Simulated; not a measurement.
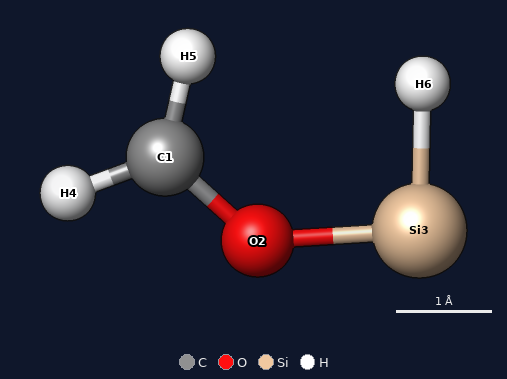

The structure (ball-and-stick view, seen on its broad side; atoms are numbered from 1 in the order of the input).

Run report: CH$_{3}$OSi, single-point calculation

System: CH$_{3}$OSi, multiplicity 2.
Method: r2SCAN/def2-TZVP, UKS.

The geometry was optimised with PBE0/def2-SVP.

## Input
```yaml
crystal:
  periodic: [false, false, false]
  atoms:
    - {symbol: C, position_ang: [-0.491379, 0.218163, -0.514139]}
    - {symbol: O, position_ang: [-0.430979, -0.602758, 0.512914]}
    - {symbol: Si, position_ang: [0.840141, -1.405166, 1.321511]}
    - {symbol: H, position_ang: [-1.479574, 0.575654, -0.812150]}
    - {symbol: H, position_ang: [0.432113, 0.509660, -1.028568]}
    - {symbol: H, position_ang: [1.960078, -0.831154, 0.409332]}
basis:
  gaussian: {orbitals: def2-TZVP}
total_charge: 0
magnetization: {spin_polarized: true, initial_magnetization: 1}
hamiltonian: {xc: {name: r2SCAN}}
```

Machine: 1 thread of Intel Xeon (Granite Rapids), 32 GiB of memory available, shared host.

Run as:
```bash
dft run in.yaml --threads 1 --pin off --max-ram 3480MiB --events-out events.jsonl --progress --plain --runs-dir runs
```

## What the program printed
```
Functional definition: r2SCAN
  name "r2SCAN"
  parameter k0 = 0.174
  parameter k1 = 0.065
  parameter a1 = 4.9479
  exchange = r2scan_x(k0 = k0, k1 = k1, a1 = a1)
  correlation = r2scan_c
715 factors; their error is unknown
mean field evaluation 1: about -11001.8510 eV, gradient 3.6e1 eV
mean field evaluation 2: about -10970.6481 eV, gradient 8.7e1 eV
mean field evaluation 4: about -11007.0830 eV, gradient 6.1e0 eV
mean field evaluation 8: about -11007.2351 eV, gradient 6.3e-2 eV
mean field evaluation 16: about -11007.2169 eV, gradient 4.5e-4 eV
mean field -11007.21687289 eV, -404.5077591190 hartree, gradient 1.2e-5 eV, S^2 0.764965; 2 other end points of the search recorded, 0 dependent functions left out
reference -11007.21688573 eV, -404.5077595909 hartree; 16, 15 occupied and 101, 102 virtual orbitals, 715 factors
Total energy: -11007.21688573 eV, -404.5077595909 hartree
```

## Summary

| quantity | value |
| --- | --- |
| outcome | converged |
| total energy | −404.507760 hartree |
| basis functions | 117 |
| ⟨S²⟩ | 0.765 |
| SCF solution under orbital rotations | stable |
| wall time | 3.9 s |
| peak memory | 0.23 GiB |
